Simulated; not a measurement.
The Hs²⁺ ion in the configuration [Rn] 5f14 6d5 7s1 (open shells shared over both j by 2j + 1). Theory: Dirac Kohn-Sham, B86b exchange with PBE correlation, spin-unpolarised, spherical densities, finite nucleus (computed with the in-house radial solver).

Wanted: the large and small radial components of the 7s1/2 spinor.

The spinor has κ = −1: the large component has l = 0 and 6 radial nodes (r = 0.0111, 0.0480, 0.125, 0.270, 0.552 and 1.21 bohr), the small one has l = 1. The small component carries 0.011 % of the norm; ⟨r⟩ = 2.50 bohr and the eigenvalue is −23.8 eV.

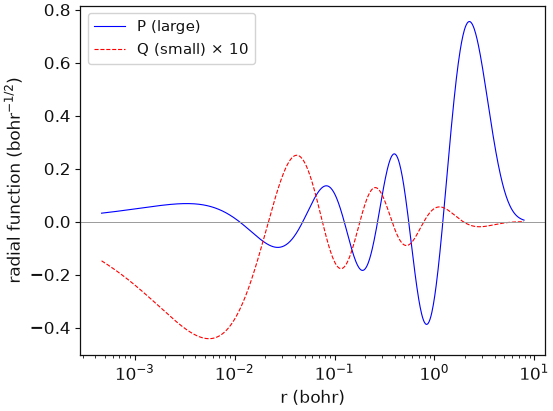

The run behind this took 0.22 s of wall time on one thread (processor not recorded).
